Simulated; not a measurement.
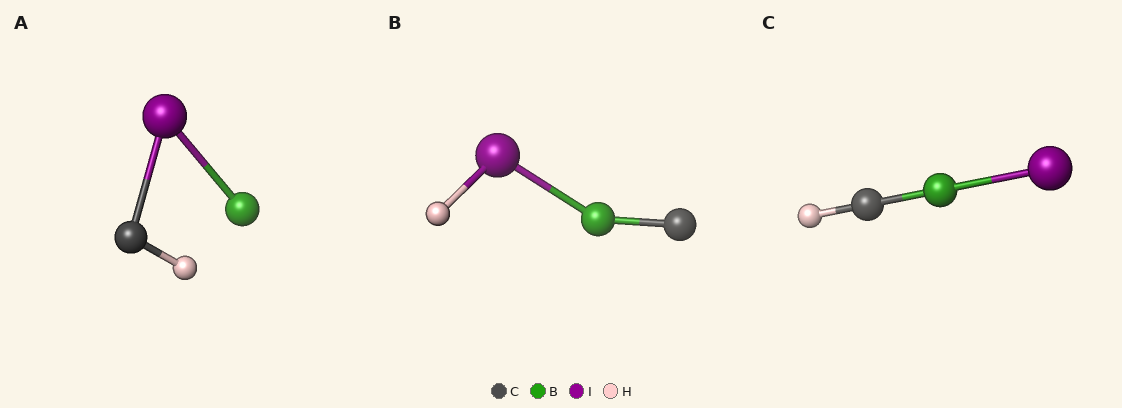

3 stationary structures of one formula. Charge 0, doublet. Geometries: PBE0-D4/def2-TZVP. Electronic energies: UHF-CCSD(T) (frozen core)/def2-TZVPP, without zero-point energy. No frequency run is at hand to confirm each as a minimum.

Rank them by energy, lowest first.

C is lowest (C∞v); A lies 4.613 eV above it (Cs), B lies 4.883 eV above it.

The determinant isn't a pure spin state (⟨S²⟩ up to 1.88).

Timing: 3 timed runs behind this (CCSD(T)/def2-TZVPP; inputs of 4 atoms) took 30 to 44 s of wall time each, on 2 threads of Intel Xeon 6975P-C. The hosts were shared with other jobs. The program was a development build.
